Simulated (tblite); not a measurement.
# C$_{4}$H$_{6}$N$_{2}$O$_{2}$Si: geometry relaxation (part 1 of 2)

The run: geometry relaxation of C$_{4}$H$_{6}$N$_{2}$O$_{2}$Si, SMILES O=COc1cncn1[SiH3]. Method and program: GFN2-xTB geometry optimisation, gas phase (tblite 0.8.0).

It belongs to a series of runs on one base structure; here: H on C replaced by OCHO.

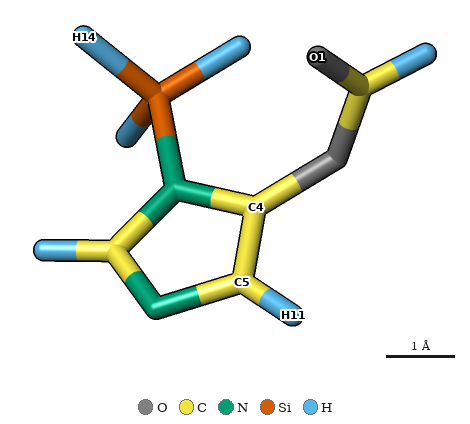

Fig. 1: The input geometry (stick view, seen at a tilt; atoms are numbered from 1 in the order of the input).

**Summary**

| quantity | value |
| --- | --- |
| outcome | converged |
| total energy | −744.8893 eV |
| hardware | 1 CPU thread, shared host |
| wall time | 1.7 s |
| peak memory | 0.18 GiB |

**The input**
```
{"job": {"kind": "relax", "xc": "GFN2-xTB", "basis": "xTB"}, "charge": 0, "multiplicity": 1}
O      1.990200    -1.644100    -1.120900
C      2.097800    -1.402300     0.104800
O      1.478600    -0.371000     0.765800
C      0.617200     0.559000     0.123100
C      0.942300     1.754100    -0.451200
N     -0.151900     2.346800    -0.956300
C     -1.188500     1.528600    -0.688900
N     -0.709900     0.437200    -0.019200
Si    -1.633700    -0.979600     0.579400
H      2.737100    -2.061500     0.704400
H      1.936000     2.174400    -0.521800
H     -2.240500     1.658300    -0.928000
H     -0.818300    -1.928200     1.319500
H     -2.436000    -1.628900    -0.490000
H     -2.624900    -0.435000     1.557300
```

The first line tells a small driver script what to run in tblite; the rest is the geometry in Å.

Command:
```bash
OMP_NUM_THREADS=1 python <driver script> task.json out
```

**Log**
```
step      E/eV     max force
  0    -744.09395    4.237
  1    -744.30431    5.215
  2    -744.47651    1.190
  3    -744.53907    0.786
  4    -744.62641    0.644
  5    -744.66261    0.528
  6    -744.67931    0.289
  7    -744.68516    0.216
  8    -744.68857    0.170
  9    -744.69066    0.126
 10    -744.69286    0.116
 11    -744.69529    0.113
 12    -744.69768    0.123
 13    -744.69931    0.105
 14    -744.70025    0.092
 15    -744.70091    0.065
 16    -744.70146    0.064
 17    -744.70199    0.075
 18    -744.70255    0.070
 19    -744.70311    0.056
 20    -744.70359    0.054
 21    -744.70397    0.059
 22    -744.70433    0.055
 23    -744.70475    0.056
 24    -744.70526    0.058
 25    -744.70578    0.047
 26    -744.70620    0.045
 27    -744.70648    0.034
 28    -744.70667    0.033
 29    -744.70678    0.028
 30    -744.70686    0.028
 31    -744.70693    0.033
 32    -744.70704    0.037
 33    -744.70717    0.036
 34    -744.70732    0.034
 35    -744.70749    0.036
 36    -744.70771    0.045
 37    -744.70806    0.065
 38    -744.70863    0.081
 39    -744.70934    0.095
 40    -744.71005    0.082
 41    -744.71072    0.076
 42    -744.71139    0.087
 43    -744.71234    0.112
 44    -744.71333    0.337
 45    -744.71519    0.169
 46    -744.71730    0.135
 47    -744.72104    0.332
 48    -744.72226    0.139
 49    -744.72547    0.124
 50    -744.72769    0.540
 51    -744.73029    0.142
 52    -744.73279    0.132
 53    -744.73852    0.448
 54    -744.74248    0.311
 55    -744.74515    0.143
 56    -744.74777    0.391
 57    -744.75011    0.175
 58    -744.75305    0.135
 59    -744.75680    0.142
 60    -744.76018    0.209
 61    -744.76451    0.257
 62    -744.77216    0.212
 63    -744.77791    0.174
 64    -744.78027    0.220
 65    -744.78108    0.414
 66    -744.78465    0.151
 67    -744.78850    0.111
 68    -744.79563    0.140
 69    -744.79991    0.142
 70    -744.80397    0.358
 71    -744.80687    0.389
 72    -744.81557    0.404
 73    -744.82024    0.331
 74    -744.82572    0.280
 75    -744.83101    0.246
 76    -744.83652    0.316
 77    -744.84643    0.226
 78    -744.85742    0.225
 79    -744.86250    0.134
 80    -744.86395    0.167
 81    -744.86512    0.092
 82    -744.86677    0.105
 83    -744.86812    0.082
 84    -744.86961    0.083
 85    -744.87025    0.087
 86    -744.87048    0.091
 87    -744.87065    0.099
 88    -744.87092    0.108
 89    -744.87136    0.117
 90    -744.87211    0.124
 91    -744.87326    0.129
 92    -744.87478    0.119
 93    -744.87639    0.083
 94    -744.87776    0.101
 95    -744.87858    0.240
 96    -744.87980    0.124
 97    -744.88089    0.079
 98    -744.88196    0.093
 99    -744.88235    0.071
100    -744.88278    0.072
101    -744.88306    0.082
102    -744.88347    0.095
103    -744.88404    0.106
104    -744.88489    0.111
105    -744.88576    0.100
106    -744.88652    0.071
107    -744.88702    0.046
108    -744.88736    0.034
109    -744.88740    0.172
110    -744.88771    0.084
111    -744.88784    0.032
112    -744.88795    0.042
113    -744.88804    0.030
114    -744.88815    0.019
115    -744.88826    0.032
116    -744.88841    0.034
117    -744.88847    0.102
118    -744.88819    0.146
119    -744.88855    0.044
120    -744.88857    0.034
121    -744.88861    0.021
122    -744.88864    0.017
123    -744.88872    0.025
124    -744.88880    0.035
125    -744.88887    0.037
126    -744.88893    0.023
127    -744.88899    0.016
128    -744.88905    0.017
129    -744.88909    0.016
130    -744.88913    0.015
131    -744.88918    0.020
132    -744.88923    0.018
133    -744.88926    0.014
134    -744.88928    0.011
135    -744.88928    0.030
136    -744.88929    0.007
```

**Trajectory as extended XYZ (Å, eV, eV/Å), 15 of the 137 frames kept, from step=0 to step=136**
```
15
Properties=species:S:1:pos:R:3:forces:R:3 step=0 energy=-744.09395
O     1.9902   -1.6441   -1.1209    0.0790   1.0110   3.9720
C     2.0978   -1.4023    0.1048   -1.1920   0.3920  -4.0470
O     1.4786   -0.3710    0.7658   -0.0240  -0.8810  -0.6530
C     0.6172    0.5590    0.1231    1.7250  -0.2090  -0.0890
C     0.9423    1.7541   -0.4512    0.9240   0.1610  -0.1160
N    -0.1519    2.3468   -0.9563   -1.9010  -0.6200   0.1430
C    -1.1885    1.5286   -0.6889    2.2350   0.6900   0.0440
N    -0.7099    0.4372   -0.0192   -2.1300  -1.9150   0.4130
Si   -1.6337   -0.9796    0.5794   -0.9900   0.2810   0.1580
H     2.7371   -2.0615    0.7044   -0.2720   0.5860   0.5160
H     1.9360    2.1744   -0.5218   -0.3700   0.0860  -0.0880
H    -2.2405    1.6583   -0.9280    0.7450   0.0240   0.1170
H    -0.8183   -1.9282    1.3195    0.2830   0.0660  -0.1610
H    -2.4360   -1.6289   -0.4900    0.5050   0.3120   0.1210
H    -2.6249   -0.4350    1.5573    0.3830   0.0170  -0.3300
15
Properties=species:S:1:pos:R:3:forces:R:3 step=10 energy=-744.69286
O     1.9429   -1.5903   -1.1150   -0.0580   0.0400   0.0030
C     2.0460   -1.3673    0.0493    0.0100   0.0140   0.0280
O     1.4501   -0.4035    0.7509   -0.0640   0.0210   0.0250
C     0.6524    0.5122    0.0965   -0.0310   0.0580  -0.0110
C     0.9711    1.7143   -0.4588   -0.0640   0.0300  -0.0030
N    -0.1704    2.2999   -0.9177   -0.0500  -0.0070  -0.0420
C    -1.1333    1.4745   -0.6500    0.0810  -0.0480   0.0070
N    -0.7073    0.3376   -0.0195   -0.0440  -0.0260   0.0450
Si   -1.6922   -0.9855    0.6115    0.0060  -0.0460   0.0150
H     2.6675   -1.9410    0.7557    0.0470  -0.0730  -0.0130
H     1.9208    2.2021   -0.5468   -0.0120  -0.0630  -0.0040
H    -2.1629    1.6466   -0.8982    0.0730  -0.0630   0.0640
H    -0.7778   -1.9088    1.2808   -0.0250   0.0590  -0.0590
H    -2.3817   -1.5975   -0.5245    0.0730   0.0710   0.0060
H    -2.6296   -0.3853    1.5638    0.0580   0.0320  -0.0590
15
Properties=species:S:1:pos:R:3:forces:R:3 step=19 energy=-744.70311
O     1.9070   -1.5607   -1.1068   -0.0390   0.0000  -0.0400
C     2.0336   -1.3582    0.0590    0.0050   0.0200   0.0040
O     1.4498   -0.3987    0.7773   -0.0070   0.0370  -0.0110
C     0.6543    0.5159    0.1157   -0.0210   0.0320   0.0270
C     0.9656    1.7076   -0.4641    0.0250   0.0080   0.0010
N    -0.1779    2.2816   -0.9332    0.0210   0.0030   0.0000
C    -1.1343    1.4562   -0.6442    0.0420   0.0120  -0.0120
N    -0.7016    0.3371    0.0054   -0.0380  -0.0120   0.0000
Si   -1.6874   -0.9874    0.6091    0.0110  -0.0430   0.0160
H     2.6674   -1.9509    0.7382    0.0140  -0.0260   0.0290
H     1.9203    2.1816   -0.5588    0.0000   0.0190  -0.0350
H    -2.1680    1.6145   -0.8785    0.0370  -0.0230   0.0140
H    -0.7671   -1.9069    1.2672   -0.0310  -0.0130  -0.0030
H    -2.3519   -1.5675   -0.5541    0.0090   0.0050   0.0010
H    -2.6142   -0.3563    1.5458   -0.0280  -0.0210   0.0110
15
Properties=species:S:1:pos:R:3:forces:R:3 step=29 energy=-744.70678
O     1.8569   -1.5436   -1.1007   -0.0250  -0.0130  -0.0020
C     2.0182   -1.3477    0.0624    0.0040   0.0050   0.0070
O     1.4675   -0.3794    0.7961   -0.0030   0.0170  -0.0160
C     0.6649    0.5332    0.1404   -0.0100   0.0010  -0.0070
C     0.9741    1.7112   -0.4688    0.0020  -0.0110  -0.0120
N    -0.1718    2.2710   -0.9485    0.0020   0.0000   0.0050
C    -1.1245    1.4485   -0.6413    0.0030   0.0090   0.0060
N    -0.6906    0.3447    0.0337   -0.0090   0.0020  -0.0030
Si   -1.6818   -0.9914    0.6106    0.0150   0.0040  -0.0050
H     2.6581   -1.9542    0.7242    0.0100  -0.0110   0.0120
H     1.9266    2.1843   -0.5916   -0.0080   0.0000   0.0140
H    -2.1587    1.5957   -0.8768    0.0070   0.0000   0.0010
H    -0.7851   -1.9326    1.2682    0.0130   0.0040   0.0020
H    -2.3298   -1.5520   -0.5706    0.0060   0.0000  -0.0120
H    -2.6285   -0.3797    1.5407   -0.0080  -0.0050   0.0090
15
Properties=species:S:1:pos:R:3:forces:R:3 step=39 energy=-744.70934
O     1.7537   -1.6023   -1.0682   -0.0360   0.0170   0.0490
C     1.9861   -1.3560    0.0740    0.0020  -0.0180  -0.0270
O     1.4906   -0.3499    0.7959   -0.0400  -0.0190  -0.0630
C     0.6695    0.5464    0.1406   -0.0130   0.0400   0.0560
C     0.9759    1.7208   -0.4764    0.0080  -0.0160  -0.0150
N    -0.1708    2.2759   -0.9593   -0.0120  -0.0080   0.0510
C    -1.1223    1.4564   -0.6391   -0.0050  -0.0080   0.0260
N    -0.6874    0.3581    0.0464    0.0170   0.0010  -0.0190
Si   -1.6657   -0.9992    0.6043    0.0640   0.0560  -0.0430
H     2.6588   -1.9416    0.7204    0.0250  -0.0230   0.0380
H     1.9314    2.1894   -0.5922   -0.0210   0.0200  -0.0300
H    -2.1583    1.6040   -0.8675    0.0180  -0.0060  -0.0060
H    -0.7525   -1.9223    1.2652    0.0050  -0.0150  -0.0050
H    -2.2767   -1.5386   -0.6052   -0.0200  -0.0400   0.0060
H    -2.6367   -0.4332    1.5391    0.0100   0.0190  -0.0180
15
Properties=species:S:1:pos:R:3:forces:R:3 step=49 energy=-744.72547
O     1.4315   -1.7871   -0.9153    0.0090   0.0220   0.0860
C     1.8781   -1.4023    0.1220   -0.0380  -0.0310  -0.0990
O     1.5377   -0.2942    0.7754    0.0690   0.0990  -0.0300
C     0.6914    0.5918    0.1409    0.0070   0.0360   0.0000
C     0.9801    1.7686   -0.4818    0.0040   0.0440  -0.0100
N    -0.1780    2.3201   -0.9391   -0.0240  -0.0150   0.0010
C    -1.1186    1.4933   -0.6064   -0.0260  -0.0560  -0.0170
N    -0.6643    0.3975    0.0668    0.0180  -0.0580  -0.0260
Si   -1.5867   -1.0220    0.5533    0.0130   0.0060  -0.0100
H     2.6547   -1.9190    0.7085   -0.0160  -0.0560   0.0210
H     1.9245    2.2470   -0.6367    0.0220  -0.0010   0.0440
H    -2.1565    1.6161   -0.8383   -0.0070   0.0460   0.0340
H    -0.6453   -1.9009    1.2315   -0.0100  -0.0460   0.0240
H    -2.1438   -1.5685   -0.6759    0.0020  -0.0440  -0.0290
H    -2.6093   -0.5325    1.4730   -0.0230   0.0540   0.0110
15
Properties=species:S:1:pos:R:3:forces:R:3 step=58 energy=-744.75305
O     1.1607   -1.9059   -0.7337    0.0420  -0.0440  -0.0100
C     1.7958   -1.4331    0.1610   -0.0830  -0.0140   0.0050
O     1.6390   -0.2253    0.6886   -0.0030  -0.0140  -0.0210
C     0.7325    0.6310    0.1020    0.0030  -0.0050  -0.0610
C     0.9759    1.8359   -0.4854    0.0130   0.0350   0.0070
N    -0.2044    2.3696   -0.9010   -0.0180  -0.0100  -0.0120
C    -1.1154    1.5024   -0.5847    0.0330  -0.0050   0.0210
N    -0.6166    0.3925    0.0349   -0.0260  -0.0250   0.0360
Si   -1.5180   -1.0524    0.5038    0.0270   0.0260  -0.0010
H     2.6014   -1.9490    0.7088    0.0160   0.0000  -0.0480
H     1.9118    2.3303   -0.6356    0.0150   0.0740   0.0270
H    -2.1617    1.6325   -0.7729    0.0140  -0.0610   0.0120
H    -0.6045   -1.9239    1.2251   -0.0320   0.0130   0.1310
H    -2.0309   -1.6546   -0.7154    0.0100   0.0080  -0.0780
H    -2.5699   -0.5420    1.3825   -0.0110   0.0210  -0.0080
15
Properties=species:S:1:pos:R:3:forces:R:3 step=68 energy=-744.79563
O     0.9635   -2.0084   -0.5884   -0.1320   0.0190  -0.0410
C     1.7276   -1.4741    0.1619    0.0930  -0.0540   0.0760
O     1.7201   -0.2133    0.5558    0.0630  -0.0090  -0.0280
C     0.7842    0.6515    0.0372    0.0100   0.0020   0.0040
C     0.9710    1.9036   -0.4771   -0.0220  -0.0030   0.0480
N    -0.2392    2.4093   -0.8383    0.0040  -0.0040   0.0090
C    -1.1068    1.4892   -0.5498   -0.0470  -0.0020   0.0040
N    -0.5536    0.3699   -0.0068    0.0300   0.0430   0.0110
Si   -1.4473   -1.0780    0.4653   -0.0430  -0.0100   0.0080
H     2.5586   -1.9939    0.6661    0.0640   0.0340  -0.0480
H     1.8728    2.4678   -0.5942    0.0100  -0.0390  -0.0030
H    -2.1632    1.5665   -0.7034   -0.0020   0.0420  -0.0250
H    -0.6714   -1.8893    1.3921    0.0270   0.0360   0.0090
H    -1.8724   -1.6950   -0.7802    0.0420  -0.0650   0.0260
H    -2.5483   -0.4978    1.2379   -0.0970   0.0110  -0.0490
```

Hardware used: one thread of Arm Neoverse N1. The machine was shared with other jobs.
